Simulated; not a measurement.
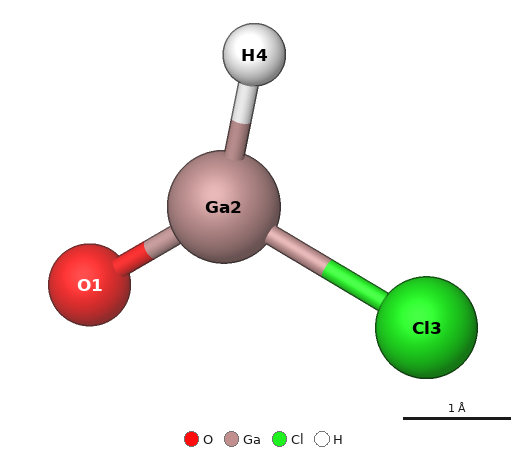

The view is orthographic, and the bar gives the scale. The species has charge −1 and is a spin singlet. Computed geometry: PBE0-D4/def2-TZVPD optimisation. No frequency run is at hand to confirm it as a minimum.

Write Cartesian coordinates in Å in the frame of the picture: x to the right, y up, z towards the viewer, origin at the mean of the atomic positions.

```xyz
4
ClGaHO
O   -1.50  -0.62  -0.93
Ga  -0.23   0.11  -0.08
Cl   1.68  -1.03   0.47
H    0.05   1.54   0.53
```

Timing: the PBE0-D4/def2-TZVPD run behind this (4 atoms in its input) needed 16 s of wall time on 2 threads of Intel Xeon Platinum 8375C. The host was shared with other jobs. The program was a development build.
